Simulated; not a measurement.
**CAM-B3LYP/6-31G(d) (spherical functions) run of H2O (water)**

What is the electronic atomisation energy of H2O (water) at CAM-B3LYP/6-31G* (spherical functions)? 

The calculation is run with an electronic-structure code.

67 further runs of the same task are left out: 1 that didn't finish, 66 set aside as unsound or not needed.

## Step 1: The molecule

H2O has 3 atoms, charge 0, and is taken as a singlet. SMILES: `O`. The coordinates come from a PBE0-D4/def2-TZVP relaxation.

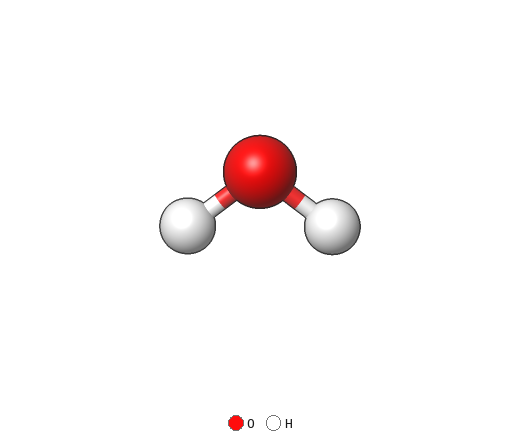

Viewed from a chosen angle; oxygen red, hydrogen white.

## Step 2: A single-point energy at CAM-B3LYP/6-31G(d) (spherical functions)

File run.yaml:

```yaml
basis:
  gaussian: {orbitals: 6-31G_st_-spherical.json}
crystal:
  periodic: [false, false, false]
  atoms:
    - symbol: O
      position_ang: [-0.302700, 0.200200, -0.140600]
    - symbol: H
      position_ang: [0.466500, 0.548400, 0.315300]
    - symbol: H
      position_ang: [-0.163800, -0.748600, -0.174700]
hamiltonian: {xc: {name: CAM-B3LYP}}
accuracy: high
```

The basis set 6-31G* is read from a file made from the Basis Set Exchange's data (not shown).

Launch:

```
dft run run.yaml --threads 1 --pin off --max-ram 2610MiB --events-out events.jsonl --progress --plain --runs-dir runs
```

The program printed:

```text
Warning: RAYON_NUM_THREADS=1 ignored (pool sized by the plan → 1); use --threads N
Functional definition: CAM-B3LYP
  name "CAM-B3LYP"
  parameter alpha = 0.19
  parameter beta = 0.46
  parameter omega = 0.33/bohr
  parameter ac = 0.81
  exchange = (1 - alpha - beta)*b88_x + beta*b88_x_sr(omega) + alpha*exact_x + beta*exact_x_lr(omega)
  correlation = (1 - ac)*vwn5_c + ac*lyp_c
301 factors; integrals over basis functions are off by at most 3.8e-9 eV
125 factors; integrals over basis functions are off by at most 1.5e-9 eV
mean field evaluation 1: about -2075.3338 eV, gradient 4.2e1 eV
mean field evaluation 2: about -2074.7005 eV, gradient 4.7e1 eV
mean field evaluation 4: about -2078.3582 eV, gradient 8.0e-1 eV
mean field evaluation 8: about -2078.3580 eV, gradient 1.3e-3 eV
mean field evaluation 16: about -2078.3580 eV, gradient 4.5e-8 eV
mean field -2078.35803525 eV, -76.3782490339 hartree, gradient 4.5e-8 eV, S^2 0.000000; 0 other end points of the search recorded, 0 dependent functions left out
reference -2078.35804449 eV, -76.3782493734 hartree; 5, 5 occupied and 13, 13 virtual orbitals, 301 factors
Total energy: -2078.35804449 eV, -76.3782493734 hartree
```

It took 0.81 s on 1 thread of Arm Neoverse N1, shared host.

## Step 3: The H atom

File input.yaml:

```yaml
crystal:
  periodic: [false, false, false]
  atoms:
    - {symbol: H, position_ang: [0.000000, 0.000000, 0.000000]}
basis:
  gaussian:
    orbitals: "6-31G*"
accuracy: high
hamiltonian:
  xc: {name: CAM-B3LYP}
magnetization:
  spin_polarized: true
  initial_magnetization: 1
```

Run the same way, it converges to -0.49683 Eh (log not shown).

## Step 4: The O atom, same level

File molecule.yaml:

```yaml
basis:
  gaussian: {orbitals: 6-31G_st_-spherical.json}
crystal:
  periodic: [false, false, false]
  atoms:
    - {symbol: O, position_ang: [0.000000, 0.000000, 0.000000]}
total_charge: 0
magnetization: {spin_polarized: true, initial_magnetization: 2}
hamiltonian: {xc: {name: CAM-B3LYP}}
accuracy: high
```

The basis set 6-31G* is read from a file made from the Basis Set Exchange's data (not shown).

Run the same way, it converges to -75.03601 Eh (log not shown).

## Step 5: What came out

Level: CAM-B3LYP/6-31G* (spherical functions).

| quantity | value |
| --- | --- |
| molecule: total energy | -76.37825 Eh |
| H atom: total energy | -0.49683 Eh |
| H atom: ⟨S²⟩ | 0.750 |
| O atom: total energy | -75.03601 Eh |
| O atom: ⟨S²⟩ | 2.002 |
| electronic atomisation energy | 9.486 eV |

What this shows: Taking the molecule apart into free atoms costs 9.49 eV (219 kcal/mol), before zero-point energy and without spin-orbit coupling.
